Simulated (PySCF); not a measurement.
C₅H₆F₂: geometry relaxation

The run: geometry relaxation of C₅H₆F₂. Method and program: PBE0-D3(BJ)/def2-SVP geometry optimisation, gas phase (PySCF 2.14.0).

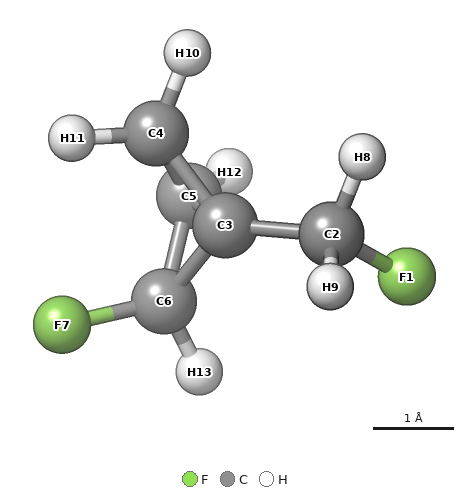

Figure 1. The input geometry (ball-and-stick view, seen at a tilt; atoms are numbered from 1 in the order of the input). Bond lengths as drawn: C–C 1.46 to 1.50 Å, C–F 1.37 Å and C–H 1.08 to 1.11 Å.

### Summary

```csv
quantity,value
outcome,converged
total energy,−393.041407 hartree
dipole moment,2.08 D
point group,C1
hardware,"1 CPU thread, shared host"
wall time,49 s
peak memory,0.51 GiB
```

### The input
```
{"job": {"xc": "PBE0", "basis": "def2-SVP", "d3": "d3bj", "grid": 1, "shake": 0.01, "kind": "geom"}, "charge": 0, "multiplicity": 1}
F      2.199700     0.834000    -0.002300
C      1.537300    -0.225070     0.568330
C      0.133230    -0.353860     0.053360
C     -1.133950    -0.398900     0.774710
C     -0.940700     0.612760    -0.301820
C     -0.414190    -0.316110    -1.317430
F     -1.184700    -1.362320    -1.744940
H      1.560670    -0.042920     1.647630
H      2.148240    -1.095510     0.348050
H     -1.193040    -0.054120     1.812810
H     -1.842210    -1.233650     0.588710
H     -1.019420     1.684910    -0.282020
H      0.154890     0.053710    -2.155420
```

The first line tells a small driver script what to run in PySCF; the rest is the geometry in Å.

Run as:
```bash
OMP_NUM_THREADS=1 python <driver script> task.json out
```

### The program's output
```
step   0  E = -393.03645146  max force = 0.033987
step   1  E = -393.04092777  max force = 0.008511
step   2  E = -393.04119041  max force = 0.002671
step   3  E = -393.04124560  max force = 0.001285
step   4  E = -393.04128893  max force = 0.001146
step   5  E = -393.04133081  max force = 0.001820
step   6  E = -393.04137541  max force = 0.001700
step   7  E = -393.04139749  max force = 0.000990
step   8  E = -393.04140739  max force = 0.000436
optimisation converged
```

### Trajectory as extended XYZ (Å, eV, eV/Å), 9 frames, from step=0 to step=8
```
13
Properties=species:S:1:pos:R:3:forces:R:3 step=0 energy=-10695.06660
F     2.1997    0.8340   -0.0023   -0.0921   0.3173  -0.3829
C     1.5373   -0.2251    0.5683   -0.1596   0.7005  -0.1652
C     0.1332   -0.3539    0.0534    1.7477  -0.0360  -0.3066
C    -1.1340   -0.3989    0.7747   -1.7305  -0.6272   0.4792
C    -0.9407    0.6128   -0.3018   -0.1087  -0.3397  -0.1115
C    -0.4142   -0.3161   -1.3174   -0.5260  -0.4124   0.4955
F    -1.1847   -1.3623   -1.7449   -0.1616  -0.0965  -0.1449
H     1.5607   -0.0429    1.6476   -0.2922  -0.1793   0.3279
H     2.1482   -1.0955    0.3481    0.0189  -0.7088  -0.0305
H    -1.1930   -0.0541    1.8128    0.3013   0.1865  -0.0071
H    -1.8422   -1.2336    0.5887    0.3543   0.2738   0.0160
H    -1.0194    1.6849   -0.2820    0.0843   0.5387   0.0565
H     0.1549    0.0537   -2.1554    0.5643   0.3832  -0.2264
13
Properties=species:S:1:pos:R:3:forces:R:3 step=1 energy=-10695.18841
F     1.9914    1.2412   -0.7371    0.0351   0.0397  -0.0152
C     1.5200    0.1939    0.0131   -0.1029  -0.4376  -0.0333
C     0.1504   -0.1934   -0.4213   -0.2866   0.2351   0.0287
C    -1.1254   -0.2966    0.3684    0.3675   0.1306  -0.0829
C    -1.0259    0.6925   -0.7431    0.0127  -0.0601   0.0725
C    -0.4466   -0.1888   -1.7678    0.1811   0.0521  -0.1952
F    -1.1452   -1.2657   -2.2341    0.0138  -0.0143  -0.0042
H     1.5006    0.4787    1.0789    0.0530   0.0618  -0.0103
H     2.2050   -0.6676   -0.1106    0.0389   0.1883   0.0641
H    -1.0872    0.1084    1.3841   -0.0562   0.0053   0.0877
H    -1.7355   -1.1928    0.2488   -0.1402  -0.0921  -0.0075
H    -1.1002    1.7809   -0.7137   -0.0051  -0.0637   0.0017
H     0.1442    0.2728   -2.5728   -0.1111  -0.0451   0.0940
13
Properties=species:S:1:pos:R:3:forces:R:3 step=2 energy=-10695.19555
F     1.9895    1.2340   -0.7412    0.0347   0.0809  -0.0820
C     1.5183    0.1871    0.0116   -0.0429  -0.1374   0.0378
C     0.1478   -0.1947   -0.4234   -0.0859   0.1157   0.0143
C    -1.1211   -0.2976    0.3714    0.1204  -0.0605  -0.0569
C    -1.0286    0.6873   -0.7422    0.0138   0.0038   0.0235
C    -0.4462   -0.1881   -1.7722    0.0331  -0.0345   0.0104
F    -1.1386   -1.2676   -2.2422    0.0016  -0.0032  -0.0027
H     1.5030    0.4882    1.0730   -0.0094   0.0113   0.0110
H     2.2223   -0.6559   -0.0985   -0.0145   0.0058   0.0180
H    -1.0870    0.1090    1.3892   -0.0223  -0.0132  -0.0033
H    -1.7429   -1.1919    0.2528   -0.0147   0.0156   0.0221
H    -1.1066    1.7737   -0.7114   -0.0027   0.0073  -0.0040
H     0.1358    0.2798   -2.5742   -0.0113   0.0085   0.0119
13
Properties=species:S:1:pos:R:3:forces:R:3 step=3 energy=-10695.19706
F     1.9908    1.2300   -0.7557    0.0057   0.0082  -0.0230
C     1.5177    0.1894    0.0097   -0.0004  -0.0151   0.0406
C     0.1478   -0.1915   -0.4217   -0.0306   0.0661  -0.0304
C    -1.1180   -0.3027    0.3712    0.0195  -0.0588   0.0063
C    -1.0304    0.6859   -0.7397    0.0088   0.0011   0.0077
C    -0.4446   -0.1876   -1.7702   -0.0095  -0.0249   0.0085
F    -1.1322   -1.2697   -2.2412   -0.0005   0.0038  -0.0005
H     1.5027    0.5018    1.0684   -0.0039   0.0163  -0.0057
H     2.2219   -0.6533   -0.0905   -0.0034  -0.0227   0.0035
H    -1.0898    0.1010    1.3904   -0.0060  -0.0067  -0.0063
H    -1.7409   -1.1966    0.2509    0.0117   0.0151   0.0144
H    -1.1128    1.7720   -0.7079   -0.0062   0.0057  -0.0023
H     0.1336    0.2848   -2.5711    0.0148   0.0119  -0.0127
13
Properties=species:S:1:pos:R:3:forces:R:3 step=4 energy=-10695.19823
F     1.9950    1.2225   -0.7763   -0.0156  -0.0463   0.0266
C     1.5173    0.1954    0.0081    0.0380   0.0589   0.0033
C     0.1477   -0.1860   -0.4207    0.0352   0.0203  -0.0498
C    -1.1131   -0.3112    0.3724   -0.0562  -0.0342   0.0352
C    -1.0355    0.6824   -0.7363    0.0044  -0.0010  -0.0012
C    -0.4436   -0.1859   -1.7692   -0.0379  -0.0006   0.0089
F    -1.1239   -1.2719   -2.2419    0.0024   0.0072   0.0017
H     1.5027    0.5266    1.0613   -0.0047   0.0136  -0.0136
H     2.2186   -0.6510   -0.0777   -0.0007  -0.0247   0.0041
H    -1.0909    0.0889    1.3931    0.0123   0.0064  -0.0054
H    -1.7323   -1.2073    0.2517    0.0163  -0.0032  -0.0017
H    -1.1270    1.7678   -0.7027   -0.0100   0.0006   0.0001
H     0.1305    0.2933   -2.5690    0.0166   0.0030  -0.0082
13
Properties=species:S:1:pos:R:3:forces:R:3 step=5 energy=-10695.19938
F     2.0040    1.2101   -0.8035   -0.0272  -0.0708   0.0510
C     1.5181    0.2047    0.0051    0.0475   0.0838  -0.0317
C     0.1483   -0.1783   -0.4206    0.0804  -0.0171  -0.0528
C    -1.1069   -0.3227    0.3746   -0.0936  -0.0059   0.0476
C    -1.0437    0.6772   -0.7313    0.0064  -0.0065  -0.0014
C    -0.4445   -0.1828   -1.7680   -0.0452   0.0233   0.0051
F    -1.1146   -1.2739   -2.2426    0.0014   0.0038   0.0004
H     1.5023    0.5623    1.0495   -0.0031   0.0082  -0.0089
H     2.2139   -0.6484   -0.0591   -0.0010  -0.0144   0.0091
H    -1.0889    0.0737    1.3967    0.0221   0.0145  -0.0029
H    -1.7175   -1.2244    0.2533    0.0168  -0.0107  -0.0143
H    -1.1492    1.7613   -0.6947   -0.0142  -0.0041   0.0019
H     0.1245    0.3047   -2.5668    0.0099  -0.0041  -0.0032
13
Properties=species:S:1:pos:R:3:forces:R:3 step=6 energy=-10695.20059
F     2.0186    1.1886   -0.8412   -0.0220  -0.0578   0.0507
C     1.5203    0.2174   -0.0007    0.0308   0.0692  -0.0502
C     0.1500   -0.1683   -0.4223    0.0871  -0.0507  -0.0415
C    -1.0975   -0.3371    0.3789   -0.0874   0.0196   0.0339
C    -1.0552    0.6697   -0.7234    0.0114  -0.0042   0.0038
C    -0.4488   -0.1777   -1.7669   -0.0358   0.0366   0.0097
F    -1.1060   -1.2755   -2.2433   -0.0012  -0.0028  -0.0017
H     1.5010    0.6117    1.0303    0.0011   0.0023  -0.0011
H     2.2071   -0.6454   -0.0314    0.0006  -0.0010   0.0125
H    -1.0801    0.0557    1.4024    0.0224   0.0154  -0.0002
H    -1.6942   -1.2478    0.2576    0.0089  -0.0124  -0.0189
H    -1.1815    1.7515   -0.6821   -0.0150  -0.0056   0.0013
H     0.1120    0.3206   -2.5653   -0.0008  -0.0086   0.0017
13
Properties=species:S:1:pos:R:3:forces:R:3 step=7 energy=-10695.20119
F     2.0285    1.1752   -0.8592   -0.0075  -0.0212   0.0193
C     1.5226    0.2223   -0.0054    0.0032   0.0273  -0.0261
C     0.1516   -0.1646   -0.4248    0.0509  -0.0452  -0.0228
C    -1.0924   -0.3423    0.3821   -0.0405   0.0228   0.0113
C    -1.0601    0.6667   -0.7186    0.0128   0.0006   0.0102
C    -0.4542   -0.1748   -1.7666   -0.0130   0.0293   0.0078
F    -1.1074   -1.2751   -2.2425   -0.0034  -0.0064  -0.0021
H     1.5007    0.6342    1.0188    0.0012  -0.0011   0.0023
H     2.2043   -0.6452   -0.0172    0.0007   0.0045   0.0083
H    -1.0705    0.0499    1.4058    0.0113   0.0068   0.0019
H    -1.6823   -1.2575    0.2611    0.0007  -0.0060  -0.0105
H    -1.1965    1.7473   -0.6746   -0.0104  -0.0046  -0.0011
H     0.1014    0.3275   -2.5662   -0.0058  -0.0068   0.0016
13
Properties=species:S:1:pos:R:3:forces:R:3 step=8 energy=-10695.20146
F     2.0325    1.1702   -0.8633    0.0049   0.0056  -0.0094
C     1.5243    0.2213   -0.0087   -0.0130  -0.0053   0.0030
C     0.1528   -0.1658   -0.4273    0.0052  -0.0224  -0.0046
C    -1.0903   -0.3411    0.3843    0.0036   0.0106  -0.0085
C    -1.0597    0.6672   -0.7162    0.0087   0.0047   0.0124
C    -0.4590   -0.1739   -1.7667    0.0036   0.0105   0.0046
F    -1.1148   -1.2737   -2.2407   -0.0033  -0.0042  -0.0003
H     1.5008    0.6359    1.0145    0.0005  -0.0004   0.0014
H     2.2048   -0.6473   -0.0151    0.0013   0.0039   0.0014
H    -1.0620    0.0519    1.4076    0.0002  -0.0019   0.0018
H    -1.6800   -1.2565    0.2642   -0.0033   0.0014   0.0008
H    -1.1975    1.7475   -0.6715   -0.0036  -0.0005  -0.0031
H     0.0939    0.3276   -2.5686   -0.0047  -0.0020   0.0005
```

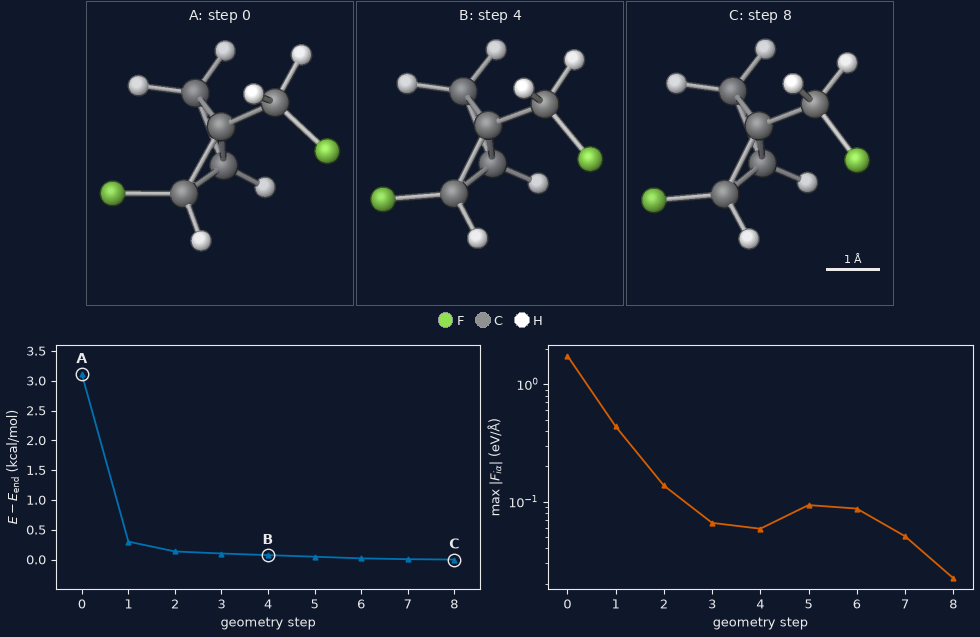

Figure 2. Frames of the relaxation (ball-and-stick view, seen at a tilt) above the curves, on which the letters mark them (steps are counted from 0).

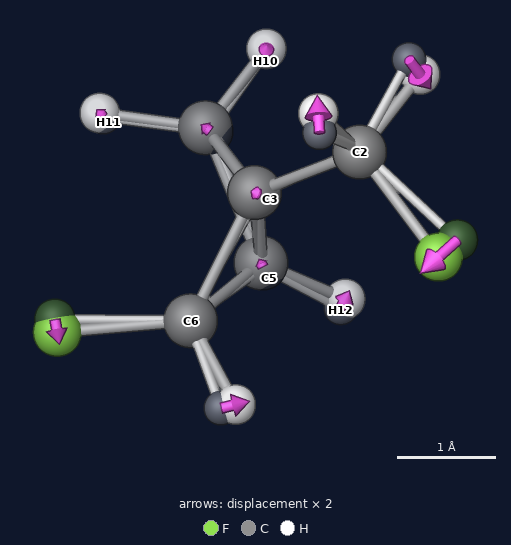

Figure 3. Start (faint) and end (solid) with the displacements as pink arrows, magnified 2 times (ball-and-stick view, seen at a tilt). The two geometries are laid on each other by the best rigid fit. F1 moves most after the best rigid fit: 0.28 Å. By element the largest moves are F 0.28 Å, H 0.24 Å, C 0.06 Å. Distances before and after: C3–C4 1.459 → 1.495 Å, C6–H13 1.078 → 1.096 Å, C2–C3 1.501 → 1.485 Å, C4–H11 1.110 → 1.096 Å. Among the angles that change: C3–C6–H13 122.3° → 117.0°, C3–C4–H10 120.4° → 116.3°, C3–C5–H12 134.1° → 130.2°. The energy falls by 3.11 kcal/mol in 8 geometry steps. The largest force component goes from 1.7 to 0.022 eV/Å. (Atoms are counted from 1 in the order of the input.)

Hardware: one thread of Arm Neoverse V2. The machine was shared with other jobs.
